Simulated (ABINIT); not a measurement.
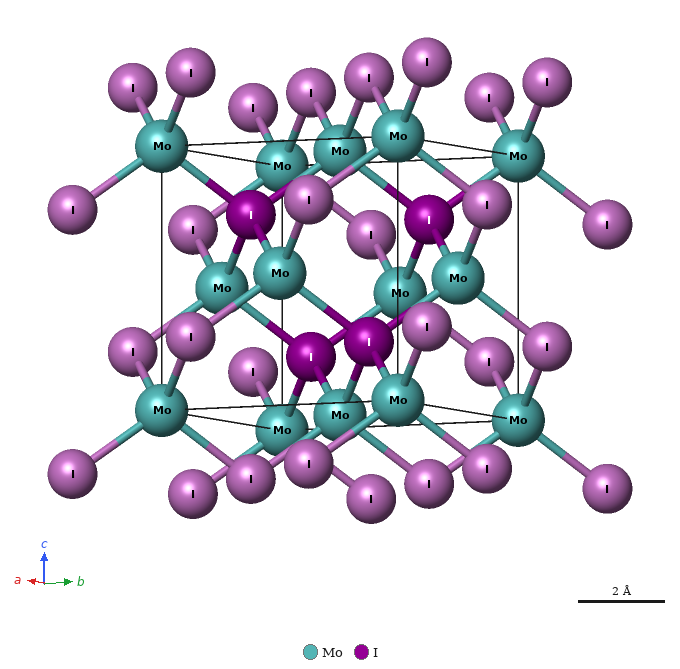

*The input geometry (ball-and-stick view of the cell 4 times as large as that of the calculation, set on its symmetry axes, seen at an oblique angle; neighbours outside the cell are drawn fainter). An atom can appear more than once, as a periodic image.*

Near neighbours in the periodic cell (some may lie outside the picture): Mo has 4 I at 2.68 Å; I has 4 Mo at 2.68 Å.

# Phonons q calculation of MoI (part 1 of 2)

- system: MoI (F-43m, 2 atoms in the cell)
- method: Kohn-Sham DFT of a periodic cell, PBE, JTH PAW PBE v2.0 (ABINIT 10.8.3)

The structure was made by swapping elements on the sites of another compound; it need not be a known phase. The run did not end well. The geometry was changed: volume scaled by 0.92.

## Input
```
# Datasets
ndtset 2

# Pseudopotentials
pp_dirpath "./"
pseudos "Mo.GGA_PBE-JTH.xml, I.GGA_PBE-JTH.xml"

# Structure
acell 3*1.0 Angstrom
rprim
     0.0000000000     3.0917153324     3.0917153324
     3.0917153324     0.0000000000     3.0917153324
     3.0917153324     3.0917153324     0.0000000000
ntypat 2
znucl 42 53
natom 2
typat 1 2
chkprim 0
chksymtnons 0
tolsym 1.0e-6
xred
            0.0            0.0            0.0
            3/4            3/4            3/4

# Plane-wave basis
ecut 15.0
pawecutdg 30.0
pawxcdev 0

# k points
ngkpt 4 4 4
nshiftk 1
shiftk 0.0 0.0 0.0

# Exchange and correlation
ixc 11

# Bands and occupations
nband 19
occopt 3
tsmear 0.00183747

# SCF cycle
nstep 80
npulayit 2

# Output
prteig 0
prtebands 0
prtwf 0
prtden 0
prtpot 0

# Dataset 1: ground state
kptopt1 1
tolvrs1 1.0e-11
prtwf1 1
tolwfr1 1.0e-14
nbdbuf1 4
nline1 6

# Dataset 2: atomic displacements at q = 0.5 0.25 0.75
rfphon2 1
rfatpol2 1 2
rfdir2 1 1 1
getwfk2 1
kptopt2 3
nqpt2 1
qpt2 1/2 1/4 3/4
tolvrs2 1.0e-6
```

Machine: 1 thread of AMD EPYC 7571, 32 GiB of memory available, shared host.

Command:
```bash
abinit run.abi > log 2>&1
```

## What the program printed
```
.Version 10.8.3 of ABINIT
 DATASET    1 : space group F-4 3 m (#216); Bravais cF (face-center cubic)
================================================================================
 Values of the parameters that define the memory need for DATASET  1.
     intxc =       0    ionmov =       0      iscf =      17    lmnmax =      18
     lnmax =       6     mgfft =      30  mpssoang =       3    mqgrid =    3001
     natom =       2  nloc_mem =       2    nspden =       1   nspinor =       1
    nsppol =       1      nsym =      24    n1xccc =       1    ntypat =       2
    occopt =       3   xclevel =       2
       mpw =        1124          nfft =       27000          nkpt =           8
 PAW method is used; the additional fine FFT grid is defined by:
   mgfftf=        45    nfftf =     91125
================================================================================
================================================================================

 DATASET    2 : space group F-4 3 m (#216); Bravais cF (face-center cubic)
================================================================================
 Values of the parameters that define the memory need for DATASET  2 (RF).
     intxc =       0      iscf =       7    lmnmax =      18     lnmax =       6
     mgfft =      32  mpssoang =       3    mqgrid =    3001     natom =       2
  nloc_mem =       2    nspden =       1   nspinor =       1    nsppol =       1
      nsym =      24    n1xccc =       1    ntypat =       2    occopt =       3
   xclevel =       2
      nfft =       32768          nkpt =          64
================================================================================
================================================================================

--------------------------------------------------------------------------------
------------- Echo of variables that govern the present computation ------------
--------------------------------------------------------------------------------
 -outvars: echo values of preprocessed input variables --------
            acell      1.8897261259E+00  1.8897261259E+00  1.8897261259E+00 Bohr
              amu      9.59400000E+01  1.26904470E+02
          chkprim           0
      chksymtnons           0
             ecut      1.50000000E+01 Hartree
           getwfk1          0
           getwfk2          1
             iscf1         17
             iscf2          7
                       outvar_i_n : Printing only first  50 k-points.
              ixc          11
           jdtset        1    2
                       outvar_i_n : Printing only first  50 k-points.
           kptopt1          1
           kptopt2          3
         kptrlatt        4    0    0      0    4    0      0    0    4
          kptrlen      3.30501440E+01
            natom           2
            nband1         19
            nband2         19
           nbdbuf1          4
           nbdbuf2          2
           ndtset           2
            ngfft1         30      30      30
            ngfft2         32      32      32
          ngfftdg          45      45      45
             nkpt1          8
             nkpt2         64
            nline1          6
            nline2          4
         npulayit           2
             nqpt1          0
             nqpt2          1
            nstep          80
             nsym          24
           ntypat           2
                       prtocc : prtvol=0, do not print more k-points.
           occopt           3
        optdriver1          0
        optdriver2          1
        pawecutdg      3.00000000E+01 Hartree
         pawxcdev           0
           prtden           0
        prtebands           0
           prteig           0
            prtwf1          1
            prtwf2          0
              qpt1     0.00000000E+00  0.00000000E+00  0.00000000E+00
              qpt2     5.00000000E-01  2.50000000E-01  7.50000000E-01
           rfphon1          0
           rfphon2          1
            rprim      0.0000000000E+00  3.0917153324E+00  3.0917153324E+00
                       3.0917153324E+00  0.0000000000E+00  3.0917153324E+00
                       3.0917153324E+00  3.0917153324E+00  0.0000000000E+00
          spgroup         216
           tolsym      1.00000000E-06
           tolvrs1     1.00000000E-11
           tolvrs2     1.00000000E-06
           tolwfr1     1.00000000E-14
           tolwfr2     0.00000000E+00
           tsmear      1.83747000E-03 Hartree
            typat      1  2
           useylm           1
                       outvars : Printing only first  50 k-points.
           xangst      0.0000000000E+00  0.0000000000E+00  0.0000000000E+00
                       4.6375729986E+00  4.6375729986E+00  4.6375729986E+00
            xcart      0.0000000000E+00  0.0000000000E+00  0.0000000000E+00
                       8.7637428563E+00  8.7637428563E+00  8.7637428563E+00
             xred      0.0000000000E+00  0.0000000000E+00  0.0000000000E+00
                       7.5000000000E-01  7.5000000000E-01  7.5000000000E-01
            znucl       42.00000   53.00000

================================================================================

 chkinp: Checking input parameters for consistency, jdtset=   1.

 chkinp: Checking input parameters for consistency, jdtset=   2.

================================================================================
== DATASET  1 ==================================================================

--- !DatasetInfo
iteration_state: {dtset: 1, }
dimensions: {natom: 2, nkpt: 8, mband: 19, nsppol: 1, nspinor: 1, nspden: 1, mpw: 1124, }
cutoff_energies: {ecut:  15.0, pawecutdg:  30.0, }
electrons: {nelect:   2.10000000E+01, charge:   0.00000000E+00, occopt:   3.00000000E+00, tsmear:   1.83747000E-03, }
meta: {optdriver: 0, ionmov: 0, optcell: 0, iscf: 17, paral_kgb: 0, }
...

 Exchange-correlation functional for the present dataset will be:
  GGA: Perdew-Burke-Ernzerhof functional - ixc=11
  J.P.Perdew, K.Burke, M.Ernzerhof, PRL 77, 3865 (1996)

 Real(R)+Recip(G) space primitive vectors, cartesian coordinates (Bohr,Bohr^-1):
 R(1)=  0.0000000  5.8424952  5.8424952  G(1)= -0.0855799  0.0855799  0.0855799
 R(2)=  5.8424952  0.0000000  5.8424952  G(2)=  0.0855799 -0.0855799  0.0855799
 R(3)=  5.8424952  5.8424952  0.0000000  G(3)=  0.0855799  0.0855799 -0.0855799
 Unit cell volume ucvol=  3.9886424E+02 bohr^3
 Angles (23,13,12)=  6.00000000E+01  6.00000000E+01  6.00000000E+01 degrees

 Coarse grid specifications (used for wave-functions):

 getcut: wavevector=  0.0000  0.0000  0.0000  ngfft=  30  30  30
         ecut(hartree)=     15.000   => boxcut(ratio)=   2.08487

 Fine grid specifications (used for densities):

 getcut: wavevector=  0.0000  0.0000  0.0000  ngfft=  45  45  45
         ecut(hartree)=     30.000   => boxcut(ratio)=   2.15980

--- Pseudopotential description ------------------------------------------------
- pspini: atom type   1  psp file is ./Mo.GGA_PBE-JTH.xml
 Pseudopotential format is: paw10
 basis_size (lnmax)=  6 (lmn_size= 18), orbitals=   0   0   1   1   2   2
 Spheres core radius: rc_sph= 2.20740211
 Shapefunction is SIN type: shapef(r)=[sin(pi*r/rshp)/(pi*r/rshp)]**2
 Radius for shape functions =  1.91008465
 Compensation charge density is not taken into account in XC energy/potential

- pspini: atom type   2  psp file is ./I.GGA_PBE-JTH.xml
 Pseudopotential format is: paw10
 basis_size (lnmax)=  4 (lmn_size=  8), orbitals=   0   0   1   1
 Spheres core radius: rc_sph= 2.30022271
 Shapefunction is SIN type: shapef(r)=[sin(pi*r/rshp)/(pi*r/rshp)]**2
 Radius for shape functions =  2.10879093
 Compensation charge density is not taken into account in XC energy/potential

   2.32765904E+03                                ecore*ucvol(ha*bohr**3)
--------------------------------------------------------------------------------

================================================================================

--- !BeginCycle
iteration_state: {dtset: 1, }
solver: {iscf: 17, nstep: 80, nline: 6, wfoptalg: 10, }
tolerances: {tolwfr: 1.00E-14, tolvrs: 1.00E-11, }
...

     iter   Etot(hartree)      deltaE(h)  residm     nres2
 ETOT  1  -79.885420400743    -7.989E+01 3.162E+00 3.076E+00
 ETOT  2  -80.405313197994    -5.199E-01 1.301E-04 1.328E+00
 ETOT  3  -80.402693377389     2.620E-03 2.008E-04 1.840E-01
 ETOT  4  -80.402525625446     1.678E-04 1.577E-05 2.359E-02
 ETOT  5  -80.402491175895     3.445E-05 2.544E-06 7.008E-04
 ETOT  6  -80.402495974125    -4.798E-06 3.070E-08 1.486E-04
 ETOT  7  -80.402498269392    -2.295E-06 2.013E-08 1.763E-05
 ETOT  8  -80.402498681775    -4.124E-07 6.699E-09 2.890E-06
 ETOT  9  -80.402498748514    -6.674E-08 6.376E-10 8.566E-07
 ETOT 10  -80.402498766551    -1.804E-08 3.529E-10 1.193E-07
 ETOT 11  -80.402498769519    -2.968E-09 6.992E-11 1.777E-08
 ETOT 12  -80.402498769621    -1.023E-10 6.818E-12 3.112E-09
 ETOT 13  -80.402498769656    -3.489E-11 6.197E-13 8.732E-10
 ETOT 14  -80.402498769659    -2.942E-12 9.443E-14 2.345E-10
 ETOT 15  -80.402498769664    -4.206E-12 6.451E-14 2.560E-11
 ETOT 16  -80.402498769664    -8.953E-13 9.968E-15 3.913E-12

 At SCF step   16  max residual=  9.97E-15 < tolwfr=  1.00E-14 AND nres2   =  3.91E-12 < tolvrs=  1.00E-11 =>converged.

 Cartesian components of stress tensor (hartree/bohr^3)
  sigma(1 1)=  9.20803869E-05  sigma(3 2)=  0.00000000E+00
  sigma(2 2)=  9.20803869E-05  sigma(3 1)=  0.00000000E+00
  sigma(3 3)=  9.20803869E-05  sigma(2 1)=  0.00000000E+00

--- !ResultsGS
iteration_state: {dtset: 1, }
comment   : Summary of ground state results
lattice_vectors:
- [  0.0000000,   5.8424952,   5.8424952, ]
- [  5.8424952,   0.0000000,   5.8424952, ]
- [  5.8424952,   5.8424952,   0.0000000, ]
lattice_lengths: [   8.26254,    8.26254,    8.26254, ]
lattice_angles: [ 60.000,  60.000,  60.000, ] # degrees, (23, 13, 12)
lattice_volume:   3.9886424E+02
convergence: {deltae: -8.953E-13, res2:  3.913E-12, residm:  9.968E-15, diffor: null, }
etotal    :  -8.04024988E+01
entropy   :   0.00000000E+00
fermie    :   5.54929822E-02
cartesian_stress_tensor: # hartree/bohr^3
- [  9.20803869E-05,   0.00000000E+00,   0.00000000E+00, ]
- [  0.00000000E+00,   9.20803869E-05,   0.00000000E+00, ]
- [  0.00000000E+00,   0.00000000E+00,   9.20803869E-05, ]
pressure_GPa:  -2.7091E+00
xred      :
- [  0.0000E+00,   0.0000E+00,   0.0000E+00, Mo]
- [  7.5000E-01,   7.5000E-01,   7.5000E-01,  I]
cartesian_forces: # hartree/bohr
- [ -0.00000000E+00,  -0.00000000E+00,  -0.00000000E+00, ]
- [ -0.00000000E+00,  -0.00000000E+00,  -0.00000000E+00, ]
force_length_stats: {min:   0.00000000E+00, max:   0.00000000E+00, mean:   0.00000000E+00, }
...

 Integrated electronic density in atomic spheres:
 ------------------------------------------------
 Atom  Sphere_radius  Integrated_density
    1        2.20740         11.32715832
    2        2.30022          3.99772067

================================================================================

 ----iterations are completed or convergence reached----

 Mean square residual over all n,k,spin=   46.859E-16; max=  99.685E-16
 reduced coordinates (array xred) for    2 atoms
       0.000000000000      0.000000000000      0.000000000000
       0.750000000000      0.750000000000      0.750000000000
 rms dE/dt=  0.0000E+00; max dE/dt=  0.0000E+00; dE/dt below (all hartree)
    1       0.000000000000      0.000000000000      0.000000000000
    2       0.000000000000      0.000000000000      0.000000000000

 cartesian coordinates (angstrom) at end:
    1      0.00000000000000     0.00000000000000     0.00000000000000
    2      4.63757299860000     4.63757299860000     4.63757299860000
```

The ABINIT run behind this was stopped at its time limit after 23 min of wall time on one thread of AMD EPYC 7571. The machine was shared, so the time is rough.
